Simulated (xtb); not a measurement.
# triplet CuN2H5: GFN2-xTB

Wanted: energy and forces of triplet CuN2H5. 

The calculation is run with xtb 6.7.1.

10 further runs of the same task are left out: 10 set aside as unsound or not needed.

### Step 1. The system as given

CuN2H5 has 8 atoms, charge 0, and is taken as a triplet. As SMILES of the parent species, `[NH2][Cu-][NH3+]`. Geometry: a GFN2-xTB relaxation, a rough one for these elements and not checked as a minimum. This is one conformer, not always the lowest. That shape belongs to the parent species and isn't relaxed for this state.

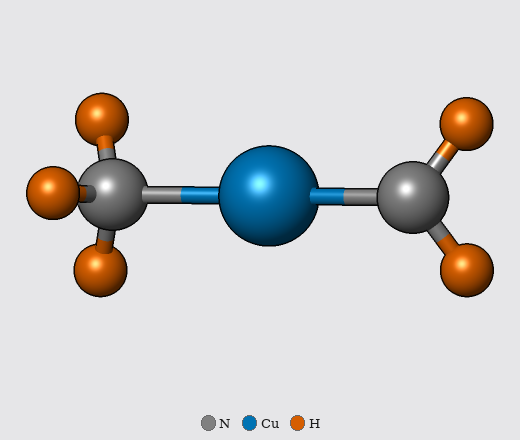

Viewed from a chosen angle; nitrogen grey, copper blue, hydrogen orange.

### Step 2. Energy and forces at GFN2-xTB

File xtb.inp:

```
$chrg 0
$spin 2
$end
```

File start.xyz:

```xyz
8
start
N     -0.24522000     1.45842000    -1.41467000
Cu    -0.02476000     0.18582000    -0.18768000
N      0.31238000    -1.19420000     1.03667000
H     -1.05290000     1.43208000    -2.02162000
H     -0.10968000     2.42582000    -1.15407000
H      1.15558000    -1.68113000     0.73970000
H      0.44517000    -0.79459000     1.96314000
H     -0.48057000    -1.83223000     1.03853000
```

The run is started by

```sh
$ xtb --gfn2 --input xtb.inp --json --grad -- start.xyz > run.log
```

Output:

```text
* xtb version 6.7.1
[...]
          :  # basis functions                  23          :
[...]
          :  # electrons                        26          :
[...]
          :  Hamiltonian                  GFN2-xTB          :
[...]
          :  net charge                          0          :
          :  unpaired electrons                  2          :
[...]
   *** convergence criteria satisfied after 24 iterations ***
[...]
         ::                     SUMMARY                     ::
         :::::::::::::::::::::::::::::::::::::::::::::::::::::
         :: total energy             -12.048094741188 Eh    ::
         :: gradient norm              0.039011969174 Eh/a0 ::
         :: HOMO-LUMO gap              3.037291084579 eV    ::
         ::.................................................::
         :: SCC energy               -12.147010451321 Eh    ::
         :: -> isotropic ES           -0.029398351075 Eh    ::
         :: -> anisotropic ES          0.003751463849 Eh    ::
         :: -> anisotropic XC         -0.039197300347 Eh    ::
         :: -> dispersion             -0.002383529433 Eh    ::
         :: repulsion energy           0.098915710133 Eh    ::
         :: add. restraining           0.000000000000 Eh    ::
         :: total charge               0.000000000000 e     ::
         :::::::::::::::::::::::::::::::::::::::::::::::::::::
[...]
        14        1.0000           -0.2326325              -6.3303 (HOMO)
        15                         -0.1210141              -3.2930 (LUMO)
[...]
     #   Z          covCN         q      C6AA      α(0)
     1   7 N        2.535    -0.319    28.234     7.891
     2  29 Cu       1.616    -0.362   155.637    28.407
     3   7 N        3.380    -0.228    25.972     7.569
     4   1 H        0.860     0.151     1.397     1.851
     5   1 H        0.860     0.151     1.398     1.852
     6   1 H        0.860     0.203     1.089     1.635
     7   1 H        0.860     0.202     1.096     1.640
     8   1 H        0.860     0.202     1.094     1.638
[...]
molecular dipole:
                 x           y           z       tot (Debye)
 q only:        0.129      -1.043       1.061
   full:        0.091      -1.433       1.550       5.370
molecular quadrupole (traceless):
[...]
          | TOTAL ENERGY              -12.048094741188 Eh   |
          | GRADIENT NORM               0.039011969174 Eh/α |
          | HOMO-LUMO GAP               3.037291084579 eV   |
           -------------------------------------------------
[...]
```

Standard error:

```text
normal termination of xtb
```

Run time: 0.03 s. Hardware: 1 thread of Intel Xeon Platinum 8488C (Sapphire Rapids), shared host.

### Step 3. What came out

Level: GFN2-xTB.

| quantity | value |
| --- | --- |
| total energy | -12.04809 Eh |
| dipole moment | 5.37 D |
| HOMO energy (partly filled) | -6.33 eV |
| LUMO energy | -3.29 eV |
| dispersion energy | -6.26 kJ/mol |
| largest force on an atom | 1.543 eV/Å |
| mean polarisability (D4 model) | 52.5 bohr³ |
